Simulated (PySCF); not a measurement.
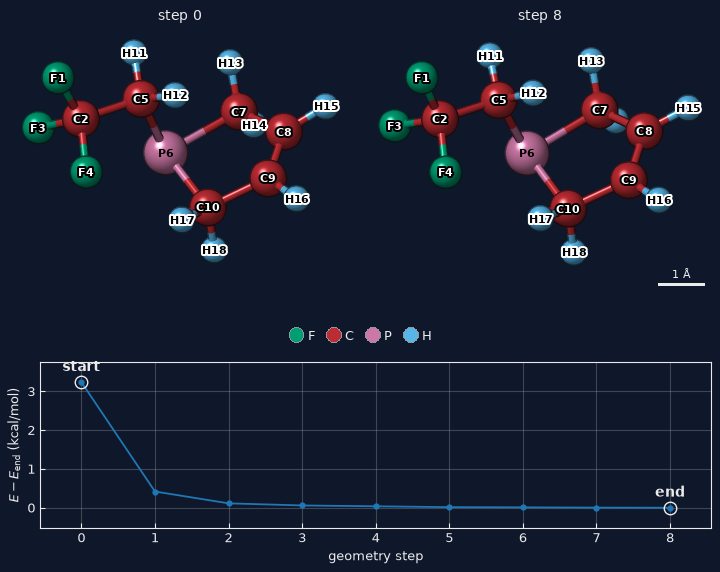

First and last geometry of a relaxation of C6H8F3P, with the history of the run. A ball-and-stick model, seen from a free direction.

The start comes from GFN2-xTB. Its atoms were then displaced at random by about 0.01 Å.

Computed with PBE0-D3(BJ)/def2-SVP geometry optimisation, gas phase in PySCF 2.14.0, density-fitted response routines. 

> What do the curves and the structures tell?

It converged. H11 moves most after the best rigid fit: 0.16 Å. By element the largest moves are H 0.16 Å, F 0.14 Å, C 0.10 Å, P 0.05 Å. Near-neighbour distances that change, for instance: C8–C9 1.300 → 1.337 Å, C8–H15 1.073 → 1.095 Å, C5–P6 1.891 → 1.873 Å, C2–F3 1.351 → 1.334 Å. Among the angles between lasting bonds that change: C2–C5–P6 109.6° → 115.0°, C10–C9–H16 118.1° → 120.8°, C9–C8–H15 125.0° → 122.6°. Over 8 geometry steps the energy falls by 3.24 kcal/mol.

```
step  E − E(0), kcal/mol
   0                0.00
   1               -2.82
   2               -3.13
   3               -3.18
   4               -3.20
   5               -3.22
   6               -3.23
   7               -3.24
   8               -3.24
```

The PBE0-D3(BJ)/def2-SVP geometry optimisation behind this (18 atoms in its input) needed 2.8 min on one thread of Arm Neoverse V2, with a peak memory of 0.87 GiB. The host was shared with other jobs.
